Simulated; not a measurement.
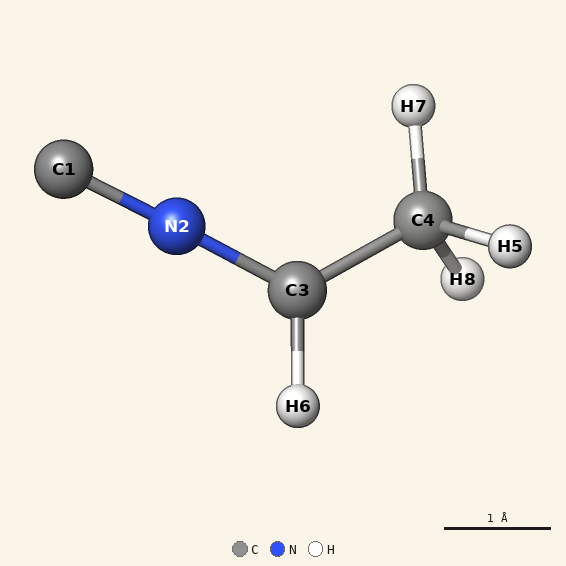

The view is orthographic, and the bar gives the scale. Charge +1, singlet. The computed structure is the end point of a PBE-D4/def2-SVP optimisation. No frequency run is at hand to confirm it as a minimum.

Write Cartesian coordinates in Å in the frame of the picture: x to the right, y up, z towards the viewer, origin at the mean of the atomic positions.

```xyz
8
C3H4N
C   -2.53   0.70   0.61
N   -1.46   0.16   0.39
C   -0.31  -0.45   0.17
C    0.88   0.21  -0.29
H    1.70  -0.03   0.43
H   -0.31  -1.55   0.36
H    0.79   1.30  -0.47
H    1.25  -0.34  -1.20
```

Time and hardware: the calculation behind this (8 atoms in its input) took 19 s on 2 threads of Arm Neoverse V2. The host was shared, so the time is rough. The program was a development build.
